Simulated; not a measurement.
# MgI2/MgI2 (1T bilayer): band gap by G0W0 on PBE

Wanted: the gap of MgI2/MgI2 (1T bilayer) with a many-body correction, and the time that it takes.

Calculated with an electronic-structure code; PBE, then G0W0 on it, plane waves, PAW.

### 1. Set-up

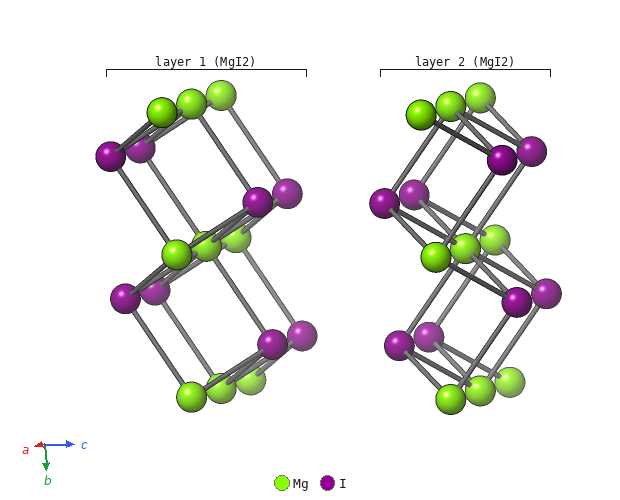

The cell as given, from the side, with the c axis across the page (magnesium green, iodine purple). 2×2×1 cells are drawn. Some periodic images of atoms are drawn too.

The cell holds 6 atoms: 2 Mg and 4 I. Its edges and angles: a = 4.210 Å, b = 4.210 Å, c = 47.000 Å, α = 90.0°, β = 90.0°, γ = 120.0°. It derives from I2Mg1. Regions: layer 1 (MgI2), 3 atoms (1 Mg and 2 I); layer 2 (MgI2), 3 atoms (1 Mg and 2 I). Vacuum lies along c.

The start is a generated structure, not a measured one. At the settings of the band run the largest force is still 0.09 eV/Å. Spin-orbit coupling is left out unless a step names it. The default PAW set here is soft_2. Its files were made with PBE. The Coulomb interaction is cut off across the vacuum.

### 2. Relaxation

The structure is relaxed first.

This step: DFT, PBE-D3(BJ), plane waves, PAW.

The input, input.yaml:

```yaml
crystal:
  lattice:
    - [4.21, 0.0, 0.0]
    - [-2.105, 3.6459669499, 0.0]
    - [0.0, 0.0, 47.0]
  atoms:
    - { symbol: Mg, position: [0.0, 0.0, 0.4304255319] }
    - { symbol: I, position: [0.3333333333, 0.6666666667, 0.4659574468] }
    - { symbol: I, position: [0.6666666667, 0.3333333333, 0.3948936171] }
    - { symbol: Mg, position: [0.0, 0.0, 0.5695744681] }
    - { symbol: I, position: [0.6666666667, 0.3333333333, 0.6051063829] }
    - { symbol: I, position: [0.3333333333, 0.6666666667, 0.5340425532] }
  periodic: [true, true, false]
kpoints:
  mp_grid: { grid: [6, 6, 1] }
hamiltonian:
  xc: pbe
  dispersion: d3bj
scf:
  occupations: { method: fermi_dirac, width: 0.02 }
relax:
  f_tol: 0.01
  max_steps: 100
  cell: {}
```

Run with:

```sh
$ dft run input.yaml --threads 4 --pin off --max-ram 17510MiB --backend cpu --events-out ev --progress --plain --runs-dir out
```

Numbers of over 12 decimals in the logs are rounded to 6 here.

The log of the run:

```text
Engine: dft, aarch64-unknown-linux-gnu
Pseudopotentials: kind: paw
Pseudopotential: Mg, paw, valence charge 10, recommended cutoff 420 eV (normal), Mg.paw
Pseudopotential: I, paw, valence charge 17, recommended cutoff 420 eV (normal), I.paw
Functional definition: PBE
  parameter kappa = 0.804
  parameter beta = 0.066725
  exchange = pbe_x(kappa = kappa, mu = beta*pi^2/3)
  correlation = pbe_c(beta = beta)
Crystal: 6 atoms, lattice volume = 721.427 Å³
Basis set: ecut = 420 eV, 13939 PW (Γ), exchange–correlation on 60×60×640 points (8 copies of the dense FFT grid, shifted against one another)
Bands: 53, of which v1, the nominal top of the filled ones, is band 44 counted from 1 (43 counted from 0)
Symmetry: 12 space group operations
Space group: P-6m2 (ITA 187), of the structure as read, at distance tolerance 9.0e-5 Å
k-points: 7 of 36 (time reversal used)
Non-local potential: Mg, projectors of the file, l = 0: 3, l = 1: 2, l = 2: 1
Non-local potential: I, projectors of the file, l = 0: 2, l = 1: 2, l = 2: 2, l = 3: 2
PAW form: soft (Blöchl's): semilocal exchange-correlation on the pseudo side does not see the compensation charge
PAW one-centre angular grid: Mg, 110 points (default); XC on 64 Gauss nodes
PAW one-centre angular grid: I, 590 points (default); XC on 64 Gauss nodes
Initial density: superposition of atomic densities (neutral atoms: chi_scale 0, normalization atom), corrected by the library's trained network
Initial wavefunctions: pseudopotential atomic-orbital guess
Functional: x = pbe(κ = 0.804, μ = 0.219515), c = pbe(β = 0.066725)
SCF iter   1: F=—  HF=-33906.676252 eV  |F-HF|=—  |Δ(HF+E_count)|=         —  Δρ=6.22e-4  dr2=1.09e-2  ethr=1.77e-3  ⟨swp⟩=23.4  Hψ=2670  notcnv=0  defer=4
preconditioner: auto → Resta (q_TF=auto, 1.921 Å⁻¹)  ε∞=1.6  [insulator: Δε(μ)=2.900 eV  Ē_g=9.857 eV  σ=0.020 eV  W_gap=1.00  n_scr=106 (ndim 8)  ℏωp=7.8 eV  f_vac=0.710  D(μ)=0.00/eV (n_scr^D=0)  ε∞_Penn≈1.6  vacuum switching on, ρ_ref=7.0e-3 e/Å³]
SCF iter   2: F=—  HF=-33906.672351 eV  |F-HF|=—  |Δ(HF+E_count)|=   3.90e-3  Δρ=3.37e-4  dr2=2.73e-3  ethr=1.24e-5  ⟨swp⟩=6.0  Hψ=1120  notcnv=0  defer=25
SCF iter   3: F=—  HF=-33906.672142 eV  |F-HF|=—  |Δ(HF+E_count)|=   2.09e-4  Δρ=1.81e-4  dr2=2.88e-4  ethr=3.11e-6  ⟨swp⟩=3.0  Hψ=491  notcnv=0  defer=25
SCF iter   4: F=—  HF=-33906.672430 eV  |F-HF|=—  |Δ(HF+E_count)|=   2.88e-4  Δρ=6.77e-5  dr2=6.12e-5  ethr=3.28e-7  ⟨swp⟩=3.4  Hψ=672  notcnv=0  defer=25
SCF iter   5: F=—  HF=-33906.672297 eV  |F-HF|=—  |Δ(HF+E_count)|=   1.32e-4  Δρ=2.31e-5  dr2=2.90e-6  ethr=6.95e-8  ⟨swp⟩=2.9  Hψ=485  notcnv=0  defer=25
SCF iter   6: F=—  HF=-33906.672303 eV  |F-HF|=—  |Δ(HF+E_count)|=   5.71e-6  Δρ=6.10e-6  dr2=1.94e-7  ethr=3.29e-9  ⟨swp⟩=3.0  Hψ=674  notcnv=0  defer=25
SCF iter   7: F=-33906.672304 eV  HF=-33906.672303 eV  |F-HF|=2.04e-7  |Δ(HF+E_count)|=   1.50e-7  Δρ=1.53e-6  dr2=1.31e-8  ethr=1.14e-10  ⟨swp⟩=7.0  Hψ=1356  notcnv=0
SCF 1 converged in 7 iterations: F = -33906.672304 eV  dr2 = 1.31e-8
  greatest PAW one-centre occupation: 1.000 electrons in one spin orbital (limit 2), on the Mg atom at site 3 (counted from 0), in its partial waves of l = 0
relax step   1: F+E_penalty+E_count = -33906.67230356 eV  Δ(F+E_penalty+E_count) = +0.000e0 eV  max|allowed force component| = 1.489e0 eV/Å  Δτ_max = 0.0000 Å  P = -1.928 N/m  Ω = 721.427 Å³  fix = [c, alpha, beta]  reactions: c -0.000 N/m  (7 SCF iters, dr2 threshold 1.00e-7 eV, accepted)
[...]
relax step   2: F+E_penalty+E_count = -33906.95745030 eV  Δ(F+E_penalty+E_count) = -2.851e-1 eV  max|allowed force component| = 2.676e-1 eV/Å  Δτ_max = 0.1976 Å  P = -0.232 N/m  Ω = 719.055 Å³  energy of the carried Pulay correction = +5.706e-5 eV  fix = [c, alpha, beta]  reactions: c -0.000 N/m  (6 SCF iters, dr2 threshold 6.00e-7 eV, accepted)
[...]
relax step   3: F+E_penalty+E_count = -33907.07841898 eV  Δ(F+E_penalty+E_count) = -1.210e-1 eV  max|allowed force component| = 1.654e-1 eV/Å  Δτ_max = 0.1949 Å  P = -0.648 N/m  Ω = 706.702 Å³  energy of the carried Pulay correction = +3.572e-4 eV  fix = [c, alpha, beta]  reactions: c -0.000 N/m  (7 SCF iters, dr2 threshold 6.00e-7 eV, accepted)
[...]
relax step   4: F+E_penalty+E_count = -33907.12326492 eV  Δ(F+E_penalty+E_count) = -4.485e-2 eV  max|allowed force component| = 1.836e-1 eV/Å  Δτ_max = 0.1459 Å  P = -0.235 N/m  Ω = 693.537 Å³  energy of the carried Pulay correction = +6.828e-4 eV  fix = [c, alpha, beta]  reactions: c -0.000 N/m  (7 SCF iters, dr2 threshold 6.00e-7 eV, accepted)
[...]
relax step   5: F+E_penalty+E_count = -33907.14332875 eV  Δ(F+E_penalty+E_count) = -2.006e-2 eV  max|allowed force component| = 2.414e-2 eV/Å  Δτ_max = 0.1344 Å  P = +0.049 N/m  Ω = 693.511 Å³  energy of the carried Pulay correction = +6.835e-4 eV  fix = [c, alpha, beta]  reactions: c +0.000 N/m  (7 SCF iters, dr2 threshold 6.00e-7 eV, accepted)
[...]
relax step   6: F+E_penalty+E_count = -33907.14401473 eV  Δ(F+E_penalty+E_count) = -6.860e-4 eV  max|allowed force component| = 1.971e-3 eV/Å  Δτ_max = 0.0285 Å  P = -0.024 N/m  Ω = 693.377 Å³  energy of the carried Pulay correction = +6.868e-4 eV  fix = [c, alpha, beta]  reactions: c -0.000 N/m  (7 SCF iters, dr2 threshold 3.64e-8 eV, accepted)
[...]
relax step   7: F+E_penalty+E_count = -33907.14331094 eV  Δ(F+E_penalty+E_count) = +7.038e-4 eV  max|allowed force component| = 2.001e-3 eV/Å  Δτ_max = 0.0000 Å  P = -0.023 N/m  Ω = 693.377 Å³  fix = [c, alpha, beta]  reactions: c -0.000 N/m  stress off target by 2.31e-2 N/m on what of the cell is left free  SCF on the basis re-selected at this cell (its energy is not comparable with the rows above)  (6 SCF iters)
basis re-selected at this cell: Δ(F+E_penalty+E_count) = +7.038e-4 eV, ΔP = +0.001 N/m vs the last step (what re-selecting the basis moved, of the pressure what is left beyond the Pulay correction that the steps carried, after the strain that the cell walked since its last selection, with what the two solves' SCF thresholds leave and, on support functions, any second-order correction that the steps lacked; it is no m [...]
SCF converged after 6 iterations
Free energy (F): -33907.143311 eV
Harris-Foulkes:  -33907.143311 eV  (|F-HF|=5.09e-11)
Internal energy: -33907.143311 eV  (E = F + TS)
E sigma→0 (E₀):  -33907.143311 eV
Fermi energy:    -4.566673 eV
--- Per-component energies (eV) ---
  E_band       = -3232.254337
  E_kinetic    = 907.985531
  E_local      = -348100.646777  (includes V_loc(G=0)·N_el)
  E_nonlocal   = -171.195809
  E_hartree    = 173224.352667
  E_xc         = -570.461976
  E_vxc        = -589.521972  (∫ρ·V_xc dr)
  E_paw        = -19852.630879  (= ΣΔE_a)
  E_vpaw       = -1727.579972  (= ΣTr[D̂ρ^β])
  E_aug_tail   = -0.000071  (compensation charges beyond the density's cutoff)
  E_ewald      = 160657.016040
  E_disp       = -1.562037  (pairwise vdW)
  E_smearing   = -0.000000  (= −TS)
  E_closure    = -0.000000  (closes the sum)
  Σ components = -33907.143311   (vs F -33907.143311, Δ=0.00e0)
--- Forces (eV/Å), atoms counted from 1 ---
  atom   1  Mg     0.00000000    -0.00000000    -0.00200094
  atom   2  I      0.00000000    -0.00000000    -0.00171299
  atom   3  I     -0.00000000     0.00000000    -0.00044880
  atom   4  Mg     0.00000000    -0.00000000     0.00200094
  atom   5  I     -0.00000000     0.00000000     0.00044880
  atom   6  I      0.00000000    -0.00000000     0.00171299
  max |Σ_I F_I| component: 6.51e-19 eV/Å
--- 2D stress c σ (N/m, compression-positive) ---
       -0.023127       0.000000       0.000000
        0.000000      -0.023127       0.000000
        0.000000       0.000000       0.000000
  P = ½ c Tr σ = -0.0231 N/m
--- Relaxed structure (6 steps of the walk, 6 accepted, 1 SCFs on fresh bases) ---
  F+E_penalty+E_count = -33907.14331094 eV   max|allowed force component| = 2.001e-3 eV/Å   (the final SCF, on the basis selected at the relaxed cell)
  cell:  # Å, volume = 693.3771 Å³
    - [4.127343, 0.0, 0.0]
    - [-2.063671, 3.574384, 0.0]
    - [0.0, 0.0, 47.0]
  atoms:
    - { symbol: Mg, position: [0, 0, 0.420163] }
    - { symbol: I, position: [0.333333, 0.666667, 0.455924] }
    - { symbol: I, position: [0.666667, 0.333333, 0.384371] }
    - { symbol: Mg, position: [0, 0, 0.579837] }
    - { symbol: I, position: [0.666667, 0.333333, 0.615629] }
    - { symbol: I, position: [0.333333, 0.666667, 0.544076] }
```

It took 40 s on 4 threads of Arm Neoverse V1, shared host; peak memory 1.1 GiB; 2.6 min of CPU time.

Relaxation path:

```tsv
step	energy less that of the first step (eV)	largest force component (eV/Å)	volume (Å³)
1	0.0000	1.4894	721.43
2	-0.2851	0.2676	719.05
3	-0.4061	0.1654	706.70
4	-0.4510	0.1836	693.54
5	-0.4710	0.0241	693.51
6	-0.4717	0.0020	693.38
7*	-0.4710	0.0020	693.38
```

Relaxation steps marked * repeat the geometry before them on a plane-wave basis chosen anew for their cell, so energy and pressure can jump there.

The run keeps the 12 symmetry operations that it works with, so distortions that break them were not tested.

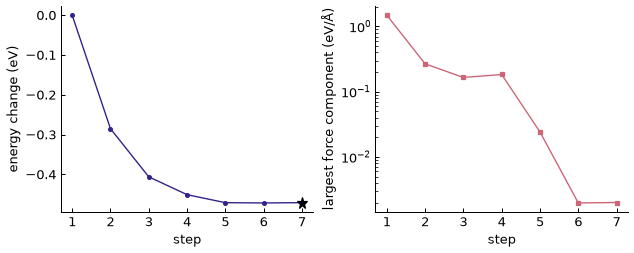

Energy and largest force along the relaxation. Stars mark steps on a basis chosen anew.

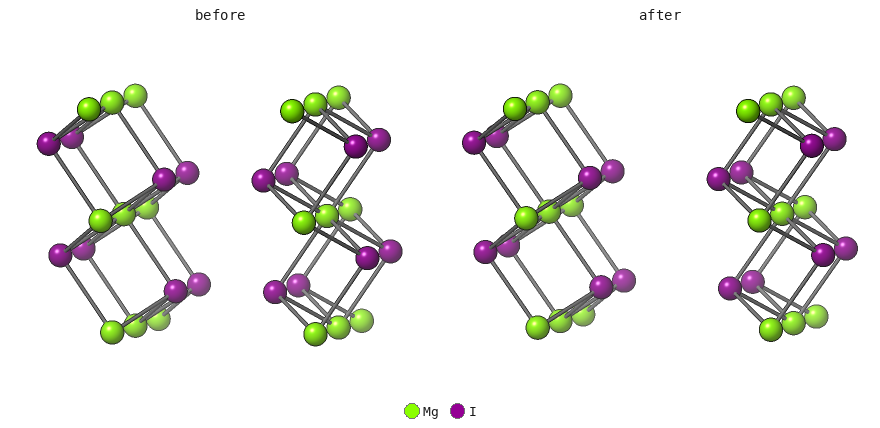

The structure before and after the relaxation, drawn at the same scale.

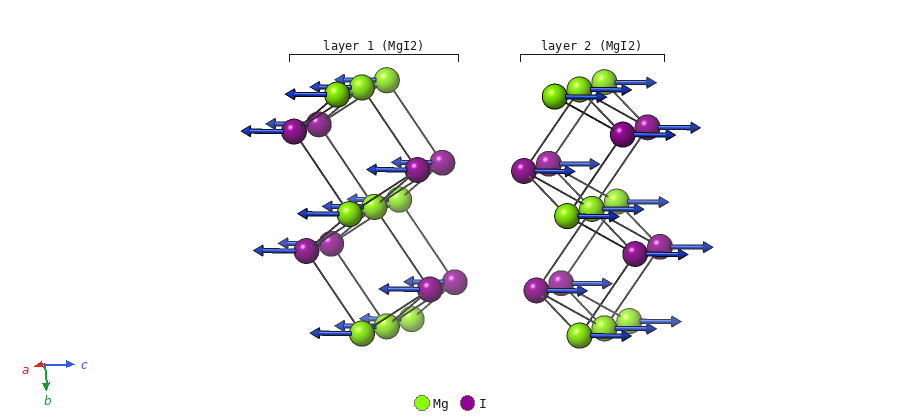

Displacements in the relaxation, exaggerated, measured against the changing cell; the longest in the cell stands for 0.49 Å. 2×2×1 cells are drawn. Some periodic images of atoms are drawn too.

```tsv
cell as run	before	after	change
a (Å)	4.210	4.127	-2.0 %
b (Å)	4.210	4.127	-2.0 %
```

The atoms that moved most (Å, along periodic axes as changes of fractional coordinates times the final cell, across vacuum about the mean position):

```tsv
atom	dx	dy	dz	length
I3	0.000	0.000	-0.495	0.495
I5	0.000	0.000	0.495	0.495
Mg1	0.000	0.000	-0.482	0.482
Mg4	0.000	0.000	0.482	0.482
I6	0.000	0.000	0.472	0.472
I2	0.000	0.000	-0.472	0.472
```

Final coordinates:

```cif
data_structure
_symmetry_space_group_name_H-M 'P 1'
_symmetry_Int_Tables_number 1
_cell_length_a 4.1273
_cell_length_b 4.1273
_cell_length_c 47.0000
_cell_angle_alpha 90.000
_cell_angle_beta 90.000
_cell_angle_gamma 120.000
_cell_volume 693.38
loop_
_atom_site_label
_atom_site_type_symbol
_atom_site_fract_x
_atom_site_fract_y
_atom_site_fract_z
_atom_site_occupancy
Mg1 Mg 0.00000 0.00000 0.42016 1
I2 I 0.33333 0.66667 0.45592 1
I3 I 0.66667 0.33333 0.38437 1
Mg4 Mg 0.00000 0.00000 0.57984 1
I5 I 0.66667 0.33333 0.61563 1
I6 I 0.33333 0.66667 0.54408 1
```

### 3. Bands along the symmetry lines

Levels along a band path and on the mesh show where this functional puts the band edges.

This step: DFT, PBE, plane waves, PAW.

The cell differs from the one that the last finished run ended in (c 47.000 → 44.900 Å).

The input, input.yaml:

```yaml
crystal:
  lattice:
    - [4.1273425794, 0.0, 0.0]
    - [-2.0636712897, 3.5743835239, 0.0]
    - [0.0, 0.0, 44.9]
  atoms:
    - { symbol: Mg, position: [0.0, 0.0, 0.4164287295] }
    - { symbol: I, position: [0.3333333333, 0.6666666667, 0.4538628034] }
    - { symbol: I, position: [0.6666666667, 0.3333333333, 0.3789632776] }
    - { symbol: Mg, position: [0.0, 0.0, 0.5835712705] }
    - { symbol: I, position: [0.6666666667, 0.3333333333, 0.6210367224] }
    - { symbol: I, position: [0.3333333333, 0.6666666667, 0.5461371966] }
  periodic: [true, true, false]
kpoints:
  mp_grid: { grid: [6, 6, 1] }
  band_path:
    path:
      - [0, 0, 0]
      - [0.5, 0, 0]
      - [0.3333333333333, 0.3333333333333, 0]
      - [0, 0, 0]
    npoints: 10
hamiltonian:
  xc: pbe
scf:
  occupations: { method: fermi_dirac, width: 0.02 }
  n_extra_bands: 6
output:
  eigenvalues: true
  forces: true
  stress: true
  write_density: true
  write_potential: true
  elf: true
  volumetric_format: npy
```

The log of the run:

```text
[...]
Crystal: 6 atoms, lattice volume = 662.396 Å³
Basis set: ecut = 420 eV, 12787 PW (Γ), exchange–correlation on 60×60×640 points (8 copies of the dense FFT grid, shifted against one another)
Bands: 50, of which v1, the nominal top of the filled ones, is band 44 counted from 1 (43 counted from 0)
Symmetry: 12 space group operations
[...]
k-points: 7 of 36 (time reversal used)
[...]
SCF iter   1: F=—  HF=-33905.584336 eV  |F-HF|=—  |Δ(HF+E_count)|=         —  Δρ=5.52e-4  dr2=5.57e-3  ethr=1.77e-3  ⟨swp⟩=22.7  Hψ=2417  notcnv=0
[...]
SCF iter   6: F=-33905.581259 eV  HF=-33905.581259 eV  |F-HF|=5.21e-7  |Δ(HF+E_count)|=   3.53e-6  Δρ=2.90e-6  dr2=5.47e-8  ethr=1.14e-10  ⟨swp⟩=25.7  Hψ=3557  notcnv=0
SCF 1 converged in 6 iterations: F = -33905.581259 eV  dr2 = 5.47e-8
[...]
NSCF: frozen V_eff on 31 k-points
WARN: The input density's exchange-correlation potential varies sharply where the density is thin. Do not read a vacuum level from v_tot or v_xc, or from such a field of the output density. On a cell that repeats whose density bears no net charge and no dipole along the vacuum's axis use v_es (v_loc + v_h of the components); under efield.dipole_correction with no amplitude use v_es + v_field, which holds any external [...]
SCF converged after 6 iterations
Free energy (F): -33905.581259 eV
[...]
Internal energy: -33905.581259 eV  (E = F + TS)
E sigma→0 (E₀):  -33905.581259 eV
Fermi energy:    -4.566605 eV
[...]
--- Forces (eV/Å), atoms counted from 1 ---
  atom   1  Mg     0.00000000     0.00000000    -0.01789231
  atom   2  I      0.00000000     0.00000000     0.01398031
  atom   3  I     -0.00000000    -0.00000000    -0.09281540
  atom   4  Mg    -0.00000000     0.00000000     0.01789231
  atom   5  I     -0.00000000    -0.00000000     0.09281540
  atom   6  I     -0.00000000     0.00000000    -0.01398031
  max |Σ_I F_I| component: 2.43e-17 eV/Å
--- 2D stress c σ (N/m, compression-positive) ---
        1.824803       0.000000       0.000000
        0.000000       1.824803       0.000000
        0.000000       0.000000       0.000000
  P = ½ c Tr σ = 1.8248 N/m
--- Band table (eV; the first three rows and the last of 7) ---
  k-point 0: bands = [... 40 lower, -6.3600, -6.3600, -6.3265, -6.3265, -2.3752, -1.9879 (-1.9879°), -1.4325 (-1.4325°), -1.3437 (-1.3437°), ... 2 higher]
  k-point 1: bands = [... 40 lower, -6.8980, -6.7168, -6.4573, -6.4191, -1.6746, -1.4574 (-1.4574°), -0.8951 (-0.8951°), -0.7010 (-0.7011°), ... 2 higher]
  k-point 2: bands = [... 40 lower, -7.1577, -6.7701, -6.7163, -6.6735, -2.3228, -2.1833, -1.0221, -0.6789 (-0.6789°), ... 2 higher]
  k-point 6: bands = [... 40 lower, -7.4390, -7.1954, -7.1440, -6.9081, -2.0621, -1.7986, -0.3062, -0.1533, ... 2 higher]
  ° read free of the cell's end (the report's vacuum.weakly_bound_levels)
```

It took 22 s on 4 threads; peak memory 1.5 GiB.

In the SCF lines HF is the Harris–Foulkes energy and dr2 the Hartree energy of the density residual, in eV; the loop may stop once dr2 is under the threshold and the program's other checks hold. Hψ counts applications of the Hamiltonian.

This step gave:

```yaml
filled_bands: 44
gap: 3.524 eV
valence_top_at: Γ
conduction_bottom_at: M
least_direct_gap: 3.951 eV
cell_height: 44.90 Å
thickness_between_outer_atoms: 10.87 Å
ionisation_potential_top_face: 6.327 eV
electron_affinity_top_face: 2.803 eV
```

Over mesh and path the gap is 3.524 eV, from k = Γ to k = (0.500, 0.000, 0.000). The least direct gap found is 3.951 eV, at k = Γ. The program's warnings for this run: xc potential rough in thin density.

Electronic bands along the path, in eV, zero at the top of the highest nominally filled band:

```tsv
point	band 41	band 42	band 43	band 44	band 45	band 46	band 47	band 48
Γ	-0.03	-0.03	0.00	0.00	3.95	4.34	4.89	4.98
M	-0.94	-0.59	-0.52	-0.48	3.52	3.71	5.30	5.40
K	-1.11	-0.87	-0.82	-0.58	4.26	4.53	6.02	6.17
Γ	-0.03	-0.03	0.00	0.00	3.95	4.34	4.89	4.98
```

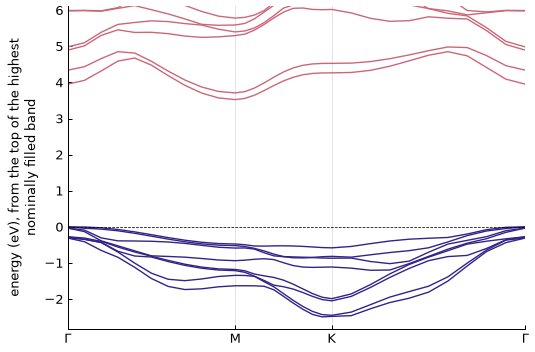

Electronic bands along the path; lines of filled and empty bands in two colours.

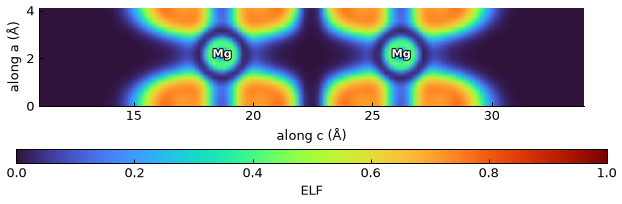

ELF in the ca plane at fractional y = 0.000, with atoms of Mg within 0.2 Å of it. It is the smooth field of the valence electrons, not physical close to the nuclei. The map starts off the cell's origin, so that atoms lie inside it. The far vacuum is left out of the map.

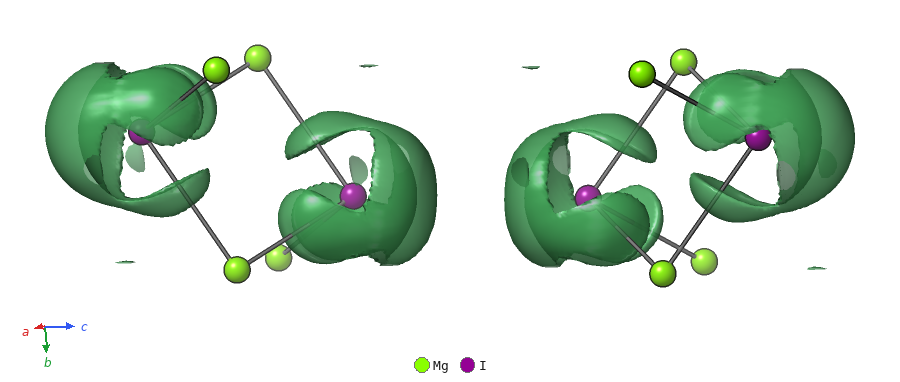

Surface of ELF = 0.75.

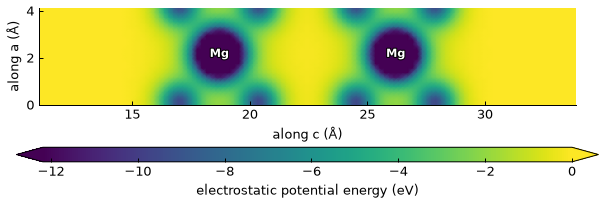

Electrostatic potential energy in the ca plane at fractional y = 0.000, with atoms of Mg within 0.2 Å of it. With pseudopotentials it is smooth inside the atoms' cores, unlike the true potential. The map starts off the cell's origin, so that atoms lie inside it. The far vacuum is left out of the map.

(Part 1 of 2 ends here.)

[Paths, hosts, dates, memory and timing lines, banners, echoed tables and standing remarks are left out of the program output.]

[Logs are printed without paths, hosts, clocks, repeated set-up lines and the standing remarks that a program may print on its own settings, such as how far it seeks lower states.]

[Runs of the session that timed out or met a known fault of the program may be left out.]

[Cells called generated may have been cut or substituted from an entry of the Crystallography Open Database or the Materials Project.]

[Hosts, paths, dates, database ids (printed as entryN), source tags and the programs' standing remarks are cut or masked in the printed files.]
